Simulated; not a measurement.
# NaFeSi₂O₆ glass: pair distribution functions

A NaFeSi₂O₆ glass at 2.81 g/cm³. 120 atoms were melted at 4500 K with the pair potential of Pedone and co-workers (2006) and cooled to 300 K at 20 K/ps. After that cell and atoms were relaxed with PBE, which took the density from 2.76 to 2.81 g/cm³. g(r) compares the number of pairs at each distance with that of a uniform spread of atoms, here smoothed by 0.05 Å. Other pairs aren't drawn.

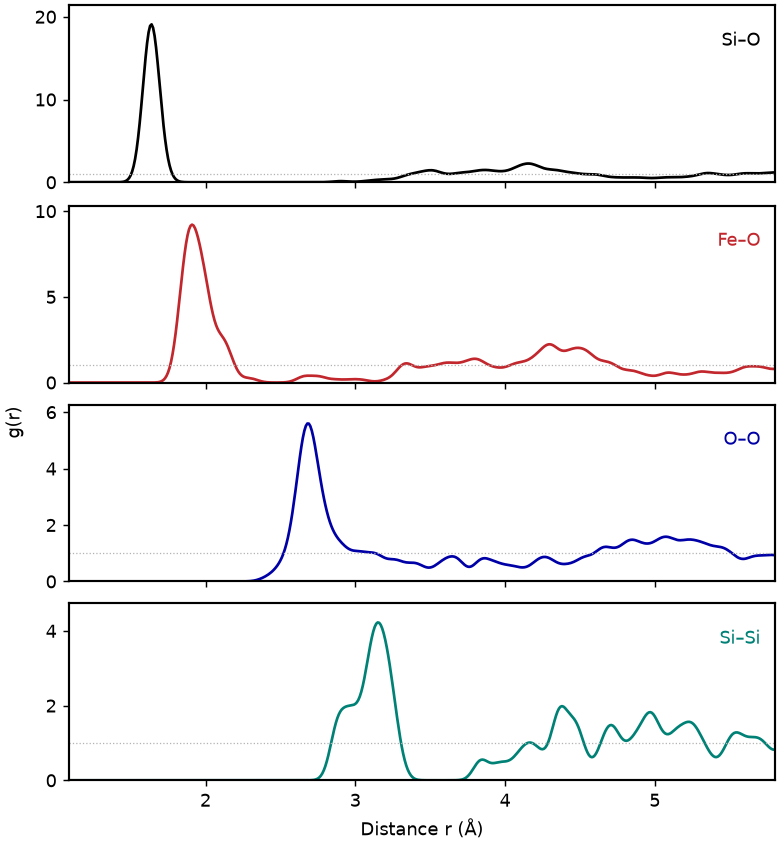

The Si–O bonds average 1.64 Å, with a spread of 0.03 Å, and no Si–O pair lies between 1.73 and 2.88 Å, so neighbours can be counted without a choice of cutoff: every Si atom has four. The first O–O peak is at 2.69 Å, 1.64 times the bond length; in a regular tetrahedron the edge is 1.63 times the distance from the centre to a corner. The Fe–O bonds average 1.97 Å, with a spread of 0.10 Å. Any cutoff between 2.31 and 2.65 Å counts the same neighbours: 4.75 for each Fe atom on average. The curves end at 5.8 Å, half the width of the periodic box.

Unless a measurement is named, the values are calculated.

The run (cell relaxation, PBE, spin-polarised, NaFeSi2O6, 120 atoms, k-mesh 1×1×1, cutoff 420 eV) took 26 min on 4 threads of Intel Xeon Platinum 8375C at 2.90GHz (Ice Lake), shared host.
